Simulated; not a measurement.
C5O5W (charge +1): single-point calculation

The run: single-point calculation of C5O5W, charge +1, multiplicity 2. Method and program: UKS B3LYP-D4/def2-TZVPP.

The geometry comes from this level: PBE0-D4/def2-TZVP.

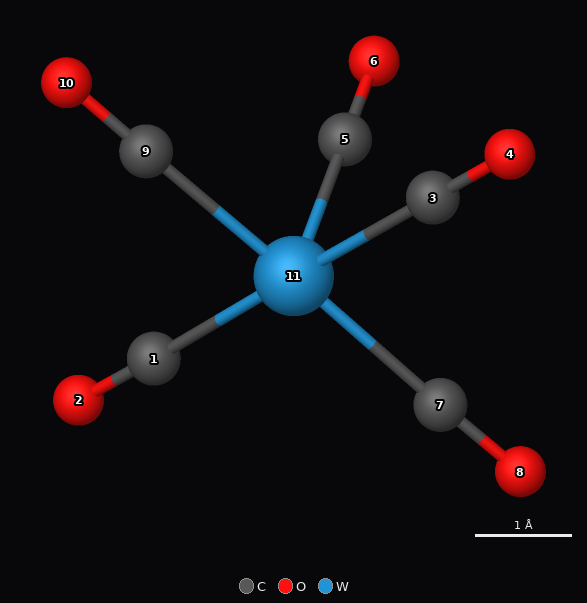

Figure 1. The structure as given in the input (ball-and-stick view, seen at a tilt; atoms are numbered from 1 in the order of the input). Sticks mark near contacts. Bond lengths as drawn: C–O 1.13 Å and C–W 1.99 to 2.11 Å.

The input
```yaml
crystal:
  periodic: [false, false, false]
  atoms:
    - { symbol: C, position_ang: [-0.92544466, -0.79791445, 1.78330805] }
    - { symbol: O, position_ang: [-1.48374606, -1.03933622, 2.72971121] }
    - { symbol: C, position_ang: [1.16178484, 0.16447366, -1.72357885] }
    - { symbol: O, position_ang: [1.69461864, 0.43508152, -2.67819334] }
    - { symbol: C, position_ang: [-0.64025078, 1.53406749, -0.13401818] }
    - { symbol: O, position_ang: [-1.06771793, 2.57847793, -0.22649826] }
    - { symbol: C, position_ang: [-1.2558963, -1.20441707, -1.28151821] }
    - { symbol: O, position_ang: [-1.99317829, -1.66599156, -1.99498042] }
    - { symbol: C, position_ang: [1.49217536, 0.57089036, 1.34097447] }
    - { symbol: O, position_ang: [2.20543925, 1.06344972, 2.06004872] }
    - { symbol: W, position_ang: [0.11904594, -0.2935914, 0.02661481] }
magnetization:
  spin_polarized: true
  initial_magnetization: 1
total_charge: 1
basis:
  gaussian: { orbitals: def2-TZVPP }
hamiltonian:
  xc: { name: B3LYP }
  dispersion: d4
```

Launched with:
```bash
dft run input.yaml --threads 8 --pin off --max-ram 22528MiB --backend cpu --events-out ev --progress --plain --runs-dir out
```

Output
```
Engine: dft, x86_64-unknown-linux-gnu
Functional definition: B3LYP
  parameter a0 = 0.2
  parameter ax = 0.72
  parameter ac = 0.81
  exchange = (1 - a0 - ax)*slater_x + ax*b88_x + a0*exact_x
  correlation = (1 - ac)*vwn_rpa_c + ac*lyp_c
2035 factors; their error is unknown
mean field evaluation 1: about -17231.7667 eV, gradient 6.9e1 eV
mean field evaluation 2: about -17142.5939 eV, gradient 1.7e2 eV
mean field evaluation 4: about -17245.4608 eV, gradient 1.7e1 eV
mean field evaluation 8: about -17246.7343 eV, gradient 2.6e-1 eV
mean field evaluation 16: about -17246.7821 eV, gradient 7.1e-3 eV
mean field evaluation 32: about -17246.7821 eV, gradient 4.4e-5 eV
mean field -17246.78207316 eV, -633.8075508999 hartree, gradient 1.6e-5 eV, S^2 0.753476; 4 other end points of the search recorded, 0 dependent functions left out
reference -17246.78237329 eV, -633.8075619296 hartree; 42, 41 occupied and 324, 325 virtual orbitals, 2035 factors
Total energy: -17247.40339265 eV, -633.8303839698 hartree
```

Results in brief

- outcome: converged
- total energy: −17247.4034 eV
- mean-field energy: −17246.7824 eV
- ⟨S²⟩: 0.753
- SCF solution under orbital rotations: stable
- hardware: 8 threads of Intel Xeon @ 2.50GHz (Skylake/Cascade Lake), 189 GiB of memory available, shared host
- wall time: 1.7 min (CPU time 6.5 min)
- peak memory: 2.1 GiB
